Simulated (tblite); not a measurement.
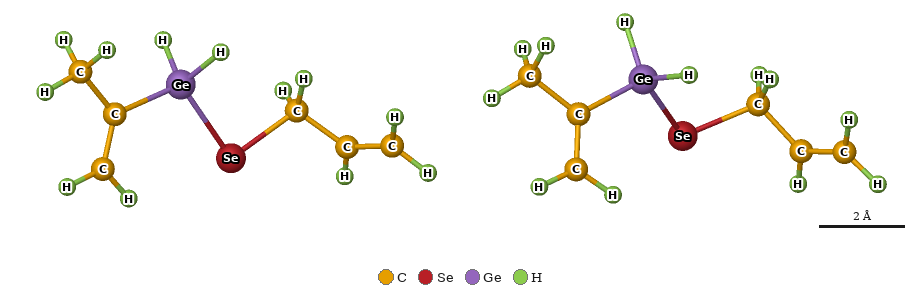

Two geometries of C$_{6}$H$_{12}$GeSe, drawn at one scale. One is the start of a relaxation, the other its converged end. A ball-and-stick model, seen at a tilt.

Theory: GFN2-xTB geometry optimisation, gas phase (tblite). 

Which of the two is the end point?

The left one is the relaxed one. After 149 geometry steps the energy has fallen by 9.22 kcal/mol. An H atom moves most after the best rigid fit: 0.90 Å. Largest moves by element: H 0.90 Å, Se 0.72 Å, C 0.50 Å, Ge 0.26 Å. Among the contacts that change: C–Se 1.958 → 2.006 Å, C–Ge 1.927 → 1.970 Å, C–H 1.131 → 1.090 Å, Ge–H 1.560 → 1.524 Å. Among the angles between lasting bonds that change: H–Ge–H 113.7° → 103.3°, C–Se–Ge 105.6° → 96.2°, Se–C–H 113.5° → 106.0°. Among other motions, groups turn about C–Ge by about 45°.

Time and hardware: the GFN2-xTB geometry optimisation behind this (20 atoms in its input) took 1.2 s (wall time) on one thread of Arm Neoverse V2, with a peak memory of 0.18 GiB. The host was shared, so the time is rough.
